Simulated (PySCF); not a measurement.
**C6H3Bi (charge +2): density, localisation and related maps**

Input file:

```
mol = gto.M(atom='''
Bi    -0.00000    -0.00000    -0.79026
C      2.06839     0.00003    -0.78717
C      3.30368     0.00006    -0.78894
H      4.40127     0.00007    -0.78934
C     -1.03423     1.79126    -0.78717
C     -1.65189     2.86104    -0.78894
H     -2.20070     3.81158    -0.78934
C     -1.03417    -1.79130    -0.78717
C     -1.65179    -2.86110    -0.78894
H     -2.20057    -3.81165    -0.78934''',
    basis={'Bi': 'def2-SVP', 'C': 'def2-SVP', 'H': 'def2-SVP'},
    ecp={'Bi': 'def2-SVP'},
    charge=2, spin=0)
mf = dft.RKS(mol, xc='B88,P86')
mf.grids.atom_grid = (75, 302)  # f atoms: at least (60, 302), unpruned
mf = mf.density_fit()  # Bi def2-universal-JKFIT, C def2-universal-JKFIT, H def2-universal-JKFIT
mf.conv_tol = 1e-09; mf.max_cycle = 55
mf.kernel(dm0)
```

Launched as:

```sh
OMP_NUM_THREADS=2 python run.py
```

Core potentials replace the inner electrons of Bi.

Computed with RKS BP86, Bi def2-SVP with ECP60, C def2-SVP, H def2-SVP; non-relativistic Hamiltonian with scalar-relativistic core potentials where named; density fitting (PySCF).

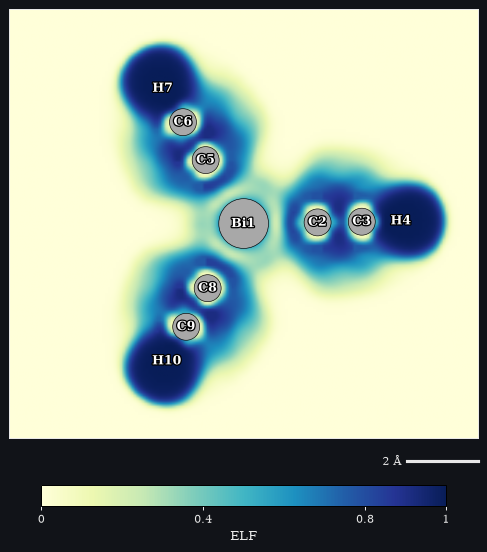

Figure 1. ELF on the molecular plane. Grey discs cover the atomic cores.

Question: What do the fields say about this system?

Answer:
- The section cuts through Bi, C and H sites.
- C–C (1.24 Å): the ELF peaks at about 0.85 between the atoms (a multiple bond).
- C–Bi (2.07 Å): the ELF peaks at about 0.85 in the valence shell of C, 0.7 Å from its nucleus, and drops to about 0.25 between the two atoms.
- C–H (1.10 Å): the ELF climbs to about 1 towards the hydrogen, as it does in any bond to H (an ordinary covalent bond to hydrogen).

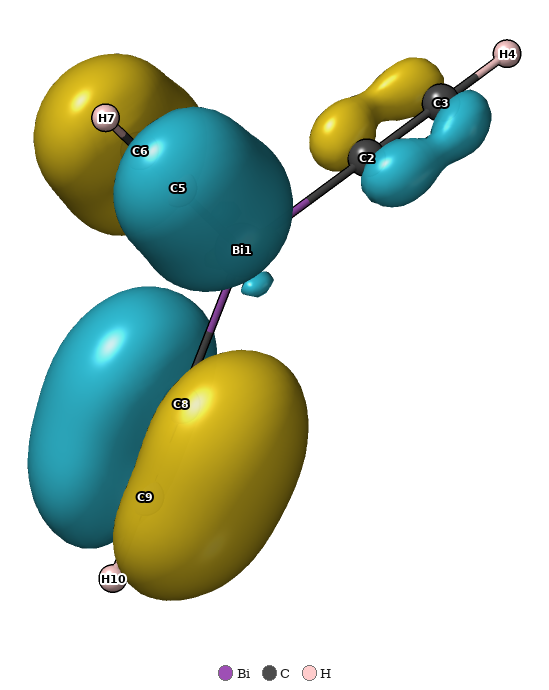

Figure 2. The HOMO−1 at ±0.08 Å⁻³ᐟ² (yellow and cyan are the two phases), seen at an oblique angle.

Question: Describe this orbital and give its energy.

Answer: It lies mainly on C8 (about 30 %), C9 (about 25 %), C5 (about 20 %) and C6 (about 15 %); it changes sign across the molecular plane (π type); π-bonding across C5–C6 and C8–C9. It is one of a degenerate set, so its orientation is arbitrary. Its energy is −17.18 eV.

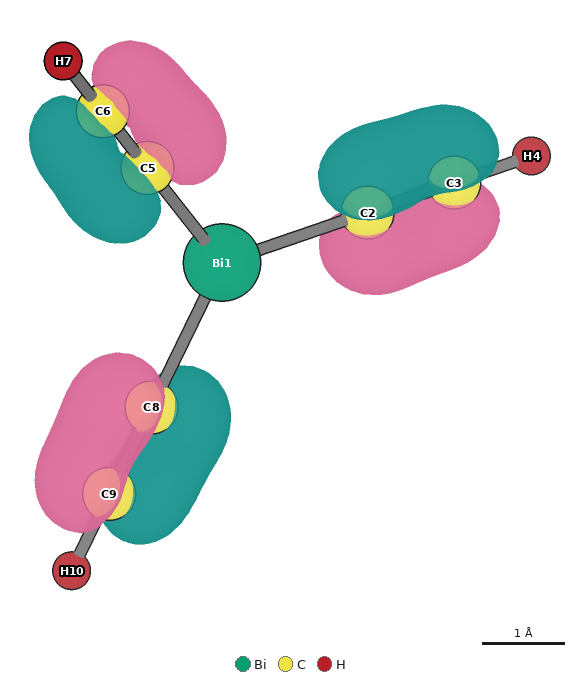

Figure 3. The HOMO at ±0.15 Å⁻³ᐟ² (teal and pink are the two phases), seen at an oblique angle.

Question: Where does this orbital lie, and at what energy?

Answer: It lies mainly on C2 (about 15 %), C5 (about 15 %), C8 (about 15 %), C3 (about 15 %), C6 (about 15 %) and C9 (about 15 %); it is symmetric in the molecular plane (an in-plane orbital: σ, lone-pair or in-plane π type). Its energy is −17.03 eV.

Time and hardware: the PySCF run behind this (10 atoms in its input) took 21 s (wall time) on 2 threads of Arm Neoverse V1. The host was shared with other jobs.
